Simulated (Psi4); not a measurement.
# C2H4AlFO: geometry relaxation (part 1 of 3)

The run: geometry relaxation of C2H4AlFO. Method and program: PBE0/def2-TZVP, RKS, dispersion D4 (Psi4 1.11).

The geometry comes from this level: PBE0-D4/def2-TZVP.

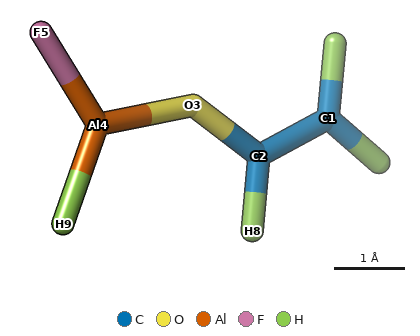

Figure 1. The starting structure (stick view, seen at a tilt; atoms are numbered from 1 in the order of the input). Sticks mark near contacts. Bond lengths as drawn: Al–F 1.64 Å, Al–H 1.56 Å, Al–O 1.68 Å, C–C 1.32 Å, C–H 1.08 to 1.09 Å and C–O 1.35 Å.

## Input (c2h4alfo.inp)
```
memory 1600 MB

molecule mol {
  C
  C 1 r2
  O 2 r3 1 a3
  Al 3 r4 2 a4 1 d4
  F 4 r5 3 a5 2 d5
  H 1 r6 2 a6 3 d6
  H 1 r7 6 a7 2 d7
  H 2 r8 1 a8 7 d8
  H 4 r9 5 a9 3 d9

  r2 = 1.324911
  r3 = 1.346321
  a3 = 123.21145
  r4 = 1.684004
  a4 = 137.83752
  d4 = 179.98354
  r5 = 1.640149
  a5 = 116.3582
  d5 = -179.8195
  r6 = 1.082961
  a6 = 121.37221
  d6 = -0.02513
  r7 = 1.081098
  a7 = 118.95886
  d7 = 179.96858
  r8 = 1.090132
  a8 = 121.06864
  d8 = 0.00608
  r9 = 1.564853
  a9 = 120.46966
  d9 = 179.89177
  units angstrom
}

set basis def2-TZVP
set reference rks
set geom_maxiter 60

e_tot, wfn = optimize("pbe0-d4", return_wfn=True)
print_variables()
```

Run on 1 thread of Intel Xeon (Granite Rapids), 64 GiB of memory available, shared host.

Command:
```bash
psi4 -i c2h4alfo.inp -o c2h4alfo.out -n 1
```

## The program's output
```
Psi4 1.11 release

gradient() will perform analytic gradient computation.

   => Loading Basis Set <=

    Name: DEF2-TZVP
    Role: ORBITAL
    Keyword: BASIS

   => PBE0-D4(BJ,EEQ)ATM: Empirical Dispersion <=

        a1 =       0.400856
        a2 =       5.029288
       alp =      16.000000
        s6 =       1.000000
        s8 =       1.200655
        s9 =       1.000000
        ga =       3.000000
        gc =       2.000000
        wf =       6.000000

         ---------------------------------------------------------
                                   SCF
                              RKS Reference
                        1 Threads,   1525 MiB Core
         ---------------------------------------------------------

  ==> Geometry <==

    Molecular point group: c1
    Full point group: C1

    Geometry (in Angstrom), charge = 0, multiplicity = 1:

       Center              X                  Y                   Z               Mass
    ------------   -----------------  -----------------  -----------------  -----------------
         C           -0.001046417630     1.326780095235    -2.562631204535    12.000000000000
         C           -0.001046417630     1.326780095235    -1.237720204535    12.000000000000
         O           -0.001046417630     0.200374071838    -0.500299221992    15.994914619570
         AL          -0.000721685606    -0.224853209140     1.129133540069    26.981538530000
         F            0.003735588133    -1.830731414513     1.462636260326    18.998403162730
         H           -0.000640871240     0.402144399650    -3.126415909456     1.007825032230
         H           -0.000939695746     2.266146276460    -3.097761143695     1.007825032230
         H           -0.001039419619     2.260532303585    -0.675141684879     1.007825032230
         H           -0.006951751891     0.826313457128     2.288346522058     1.007825032230

  Running in c1 symmetry.

  Rotational constants: A =      0.64790  B =      0.05723  C =      0.05258 [cm^-1]
  Rotational constants: A =  19423.68964  B =   1715.58030  C =   1576.35123 [MHz]
  Nuclear repulsion =  201.723031468003597

  Charge       = 0
  Multiplicity = 1
  Electrons    = 46
  Nalpha       = 23
  Nbeta        = 23

  ==> Algorithm <==

  SCF Algorithm Type is DF.
  DIIS enabled.
  MOM disabled.
  Fractional occupation disabled.
  Guess Type is SAD.
  Energy threshold   = 1.00e-08
  Density threshold  = 1.00e-08
  Integral threshold = 1.00e-12

  ==> Primary Basis <==

  Basis Set: DEF2-TZVP
    Blend: DEF2-TZVP
    Number of shells: 73
    Number of basis functions: 185
    Number of Cartesian functions: 210
    Spherical Harmonics?: true
    Max angular momentum: 3

  ==> DFT Potential <==

   => LibXC <=

    Version 7.1.2

   => Composite Functional: PBE0-D4BJEEQATM <=

    PBE0-d4bjeeqatm Hyb-GGA Exchange-Correlation Functional

    Deriv               =              1
    GGA                 =           TRUE
    Meta                =          FALSE

    Exchange Hybrid     =           TRUE
    MP2 Hybrid          =          FALSE

   => Exchange Functionals <=

    0.7500   Perdew, Burke & Ernzerhof

   => Exact (HF) Exchange <=

    0.2500               HF

   => Correlation Functionals <=

    1.0000   Perdew, Burke & Ernzerhof

   => LibXC Density Thresholds  <==

    XC_HYB_GGA_XC_PBEH:  1.00E-15

   => Molecular Quadrature <=

    Radial Scheme          =       TREUTLER
    Pruning Scheme         =           NONE
    Nuclear Scheme         =       TREUTLER

    Blocking Scheme        =         OCTREE
    BS radius alpha        =              1
    Pruning alpha          =              1
    Radial Points          =             75
    Spherical Points       =            302
    Total Points           =         195210
    Total Blocks           =           1507
    Max Points             =            256
    Max Functions          =            175
    Weights Tolerance      =       1.00E-15

   => Loading Basis Set <=

    Name: (DEF2-TZVP AUX)
    Role: JKFIT
    Keyword: DF_BASIS_SCF

  ==> Integral Setup <==

  DFHelper Memory: AOs need 0.126 GiB; user supplied 0.399 GiB.
  SCF_SUBTYPE=INCORE selected. In-core MEM_DF algorithm will be used.
  Using in-core AOs.

  ==> MemDFJK: Density-Fitted J/K Matrices <==

    J tasked:                   Yes
    K tasked:                   Yes
    wK tasked:                   No
    Memory [MiB]:               408
    Algorithm:                 Core
    Schwarz Cutoff:           1E-12
    Mask sparsity (%):       9.1161
    Fitting Condition:        1E-10

   => Auxiliary Basis Set <=

  Basis Set: (DEF2-TZVP AUX)
    Blend: DEF2-UNIVERSAL-JKFIT
    Number of shells: 162
    Number of basis functions: 504
    Number of Cartesian functions: 599
    Spherical Harmonics?: true
    Max angular momentum: 4

  Cached 100.0% of DFT collocation blocks in 0.719 [GiB].

  Minimum eigenvalue in the overlap matrix is 1.7440703709E-04.
  Reciprocal condition number of the overlap matrix is 2.3771387123E-05.
    Using symmetric orthogonalization.

  ==> Pre-Iterations <==

  SCF Guess: Superposition of Atomic Densities via on-the-fly atomic UHF (no occupation information).

   -------------------------
    Irrep   Nso     Nmo
   -------------------------
     A        185     185
   -------------------------
    Total     185     185
   -------------------------

  ==> Iterations <==

                           Total Energy        Delta E     RMS |[F,P]|

   @DF-RKS iter SAD:  -494.97295832548286   -4.94973e+02   0.00000e+00
   @DF-RKS iter   1:  -495.57687789913473   -6.03920e-01   5.13468e-03 DIIS/ADIIS
   @DF-RKS iter   2:  -495.15566935649821    4.21209e-01   7.50263e-03 DIIS/ADIIS
   @DF-RKS iter   3:  -495.92319924978136   -7.67530e-01   1.13988e-03 DIIS/ADIIS
   @DF-RKS iter   4:  -495.93603204807613   -1.28328e-02   5.10140e-04 DIIS/ADIIS
   @DF-RKS iter   5:  -495.93962968923319   -3.59764e-03   1.59922e-04 DIIS/ADIIS
   @DF-RKS iter   6:  -495.93997347681744   -3.43788e-04   4.83543e-05 DIIS
   @DF-RKS iter   7:  -495.94000967648327   -3.61997e-05   6.80064e-06 DIIS
   @DF-RKS iter   8:  -495.94001023718096   -5.60698e-07   8.35970e-07 DIIS
   @DF-RKS iter   9:  -495.94001024703658   -9.85563e-09   5.95336e-07 DIIS
   @DF-RKS iter  10:  -495.94001025176675   -4.73017e-09   1.79481e-07 DIIS
   @DF-RKS iter  11:  -495.94001025217761   -4.10864e-10   2.16756e-08 DIIS
   @DF-RKS iter  12:  -495.94001025218455   -6.93490e-12   2.82437e-09 DIIS
  Energy and wave function converged.

  ==> Post-Iterations <==

   Electrons on quadrature grid:
      Ntotal   =   46.0000433212 ; deviation = 4.332e-05

    Orbital Energies [Eh]
    ---------------------

    Doubly Occupied:

       1A    -56.175774     2A    -24.738643     3A    -19.224482
       4A    -10.282820     5A    -10.206175     6A     -4.207274
       7A     -2.742043     8A     -2.735417     9A     -2.734537
      10A     -1.182821    11A     -1.063308    12A     -0.774023
      13A     -0.607291    14A     -0.545012    15A     -0.481370
      16A     -0.468978    17A     -0.435738    18A     -0.430810
      19A     -0.421018    20A     -0.409783    21A     -0.373636
      22A     -0.333206    23A     -0.256076

    Virtual:

      24A     -0.028774    25A     -0.009890    26A      0.024177
      27A      0.032001    28A      0.087214    29A      0.095171
      30A      0.125184    31A      0.135131    32A      0.147039
      33A      0.172824    34A      0.180819    35A      0.200330
      36A      0.207744    37A      0.209918    38A      0.220521
      39A      0.236094    40A      0.260985    41A      0.271486
      42A      0.308106    43A      0.335352    44A      0.352343
      45A      0.357942    46A      0.395201    47A      0.400933
      48A      0.429442    49A      0.448520    50A      0.479458
      51A      0.499868    52A      0.520175    53A      0.535024
      54A      0.578489    55A      0.599974    56A      0.633456
      57A      0.645943    58A      0.670030    59A      0.676057
      60A      0.694046    61A      0.710752    62A      0.714715
      63A      0.723820    64A      0.767545    65A      0.772979
      66A      0.782082    67A      0.834219    68A      0.855687
      69A      0.868195    70A      0.887962    71A      0.901000
      72A      0.922649    73A      0.946147    74A      0.953998
      75A      0.984732    76A      0.990795    77A      1.007278
      78A      1.095268    79A      1.131594    80A      1.141470
      81A      1.178054    82A      1.204922    83A      1.234276
      84A      1.345166    85A      1.432932    86A      1.452909
      87A      1.562876    88A      1.620364    89A      1.626700
      90A      1.662159    91A      1.723398    92A      1.776147
      93A      1.781288    94A      1.826057    95A      1.840273
      96A      1.842605    97A      1.871549    98A      1.925926
      99A      1.936124   100A      1.968483   101A      2.029770
     102A      2.081241   103A      2.102173   104A      2.117193
     105A      2.167576   106A      2.223744   107A      2.232855
     108A      2.265258   109A      2.358708   110A      2.373977
     111A      2.417913   112A      2.421034   113A      2.433793
     114A      2.538173   115A      2.566252   116A      2.575335
     117A      2.639510   118A      2.680793   119A      2.686685
     120A      2.694510   121A      2.760824   122A      2.769942
     123A      2.830179   124A      2.894327   125A      2.907996
     126A      3.009993   127A      3.089453   128A      3.093756
     129A      3.099691   130A      3.146649   131A      3.225348
     132A      3.258745   133A      3.305995   134A      3.307360
     135A      3.338580   136A      3.414564   137A      3.431600
     138A      3.438557   139A      3.463459   140A      3.511997
     141A      3.589404   142A      3.709825   143A      3.754688
     144A      3.835533   145A      4.020844   146A      4.086699
     147A      4.136820   148A      4.342901   149A      4.380402
     150A      4.528488   151A      4.648903   152A      4.673547
     153A      4.861890   154A      5.156371   155A      5.171675
     156A      5.392908   157A      5.512297   158A      5.839254
     159A      6.145047   160A      6.221866   161A      6.456163
     162A      6.571214   163A      6.784276   164A      6.891012
     165A      6.892690   166A      6.897888   167A      6.904866
     168A      6.906772   169A      6.906852   170A      6.912575
     171A      7.030953   172A      7.181650   173A      7.819081
     174A      8.356502   175A      8.403382   176A      8.548753
     177A      8.624667   178A      8.715202   179A      9.203550
     180A      9.521680   181A      9.807433   182A     22.205427
     183A     22.893474   184A     44.009133   185A     56.943199

    Final Occupation by Irrep:
              A
    DOCC [    23 ]
    NA   [    23 ]
    NB   [    23 ]

  @DF-RKS Final Energy:  -495.94001025218455

   => Energetics <=

    Nuclear Repulsion Energy =            201.7230314680035974
    One-Electron Energy =               -1086.8205004943938548
    Two-Electron Energy =                 426.8727374326701351
    DFT Exchange-Correlation Energy =     -37.7106099145641238
    Empirical Dispersion Energy =          -0.0046687439002627
    VV10 Nonlocal Energy =                  0.0000000000000000
    Total Energy =                       -495.9400102521845497

Computation Completed

Properties will be evaluated at   0.000000,   0.000000,   0.000000 [a0]

Properties computed using the SCF density matrix

 Multipole Moments:

 ------------------------------------------------------------------------------------
     Multipole            Electronic (a.u.)      Nuclear  (a.u.)        Total (a.u.)
 ------------------------------------------------------------------------------------

 L = 1.  Multiply by 2.5417464519 to convert [e a0] to [Debye]
 Dipole X            :          0.0121381           -0.0118329            0.0003052
 Dipole Y            :         -6.6627092            7.3317891            0.6690799
 Dipole Z            :          6.9441281           -6.7520143            0.1921138
 Magnitude           :                                                    0.6961148

 ------------------------------------------------------------------------------------

	total time  =         11 seconds =       0.18 minutes

         ------------------------------------------------------------
                                   SCF GRAD
         ------------------------------------------------------------

  ==> Geometry <==

    Molecular point group: c1
    Full point group: C1

    Geometry (in Angstrom), charge = 0, multiplicity = 1:

       Center              X                  Y                   Z               Mass
    ------------   -----------------  -----------------  -----------------  -----------------
         C           -0.001046417630     1.326780095235    -2.562631204535    12.000000000000
         C           -0.001046417630     1.326780095235    -1.237720204535    12.000000000000
         O           -0.001046417630     0.200374071838    -0.500299221992    15.994914619570
         AL          -0.000721685606    -0.224853209140     1.129133540069    26.981538530000
         F            0.003735588133    -1.830731414513     1.462636260326    18.998403162730
         H           -0.000640871240     0.402144399650    -3.126415909456     1.007825032230
         H           -0.000939695746     2.266146276460    -3.097761143695     1.007825032230
         H           -0.001039419619     2.260532303585    -0.675141684879     1.007825032230
         H           -0.006951751891     0.826313457128     2.288346522058     1.007825032230

  Nuclear repulsion =  201.723031468003597

  ==> Basis Set <==

  Basis Set: DEF2-TZVP
    Blend: DEF2-TZVP
    Number of shells: 73
    Number of basis functions: 185
    Number of Cartesian functions: 210
    Spherical Harmonics?: true
    Max angular momentum: 3

  ==> DFJKGrad: Density-Fitted SCF Gradients <==

    Gradient:                    1
    J tasked:                  Yes
    K tasked:                  Yes
    wK tasked:                  No
    Integrals threads:           1
    Memory [MiB]:             1144
    Schwarz Cutoff:          1E-12
    Fitting Condition:       1E-10

   => Auxiliary Basis Set <=

  Basis Set: (DEF2-TZVP AUX)
    Blend: DEF2-UNIVERSAL-JKFIT
    Number of shells: 162
    Number of basis functions: 504
    Number of Cartesian functions: 599
    Spherical Harmonics?: true
    Max angular momentum: 4

  ==> DFT Potential <==

   => LibXC <=

    Version 7.1.2

   => Composite Functional: PBE0-D4BJEEQATM <=

    PBE0-d4bjeeqatm Hyb-GGA Exchange-Correlation Functional

    Deriv               =              1
    GGA                 =           TRUE
    Meta                =          FALSE

    Exchange Hybrid     =           TRUE
    MP2 Hybrid          =          FALSE

   => Exchange Functionals <=

    0.7500   Perdew, Burke & Ernzerhof

   => Exact (HF) Exchange <=

    0.2500               HF

   => Correlation Functionals <=

    1.0000   Perdew, Burke & Ernzerhof

   => LibXC Density Thresholds  <==

    XC_HYB_GGA_XC_PBEH:  1.00E-15

   => Molecular Quadrature <=

    Radial Scheme          =       TREUTLER
    Pruning Scheme         =           NONE
    Nuclear Scheme         =       TREUTLER

    Blocking Scheme        =         OCTREE
    BS radius alpha        =              1
    Pruning alpha          =              1
    Radial Points          =             75
    Spherical Points       =            302
    Total Points           =         195210
    Total Blocks           =           1507
    Max Points             =            256
    Max Functions          =            175
    Weights Tolerance      =       1.00E-15

  -Total Gradient:
     Atom            X                  Y                   Z
    ------   -----------------  -----------------  -----------------
       1       -0.000029849251     0.000026298348     0.000029333968
       2        0.000012670704    -0.000030887700     0.000030350036
       3       -0.000045903986    -0.000082146055    -0.000043094955
       4        0.000086052951     0.000023745830     0.000029498947
       5       -0.000022044700     0.000262430741    -0.000004164708
       6        0.000015878613    -0.000064328542    -0.000035824879
       7        0.000006179934     0.000019901724     0.000013788722
       8        0.000009644372     0.000029665664     0.000005214459
       9       -0.000033418428     0.000008607333     0.000000920324

	total time  =          3 seconds =       0.05 minutes

    			-----------------------------------------
```

Timing: the Psi4 run behind this (9 atoms in its input) took 25 s of wall time on one thread of Intel Xeon 6975P-C (Granite Rapids). The machine was shared, so the time is rough.
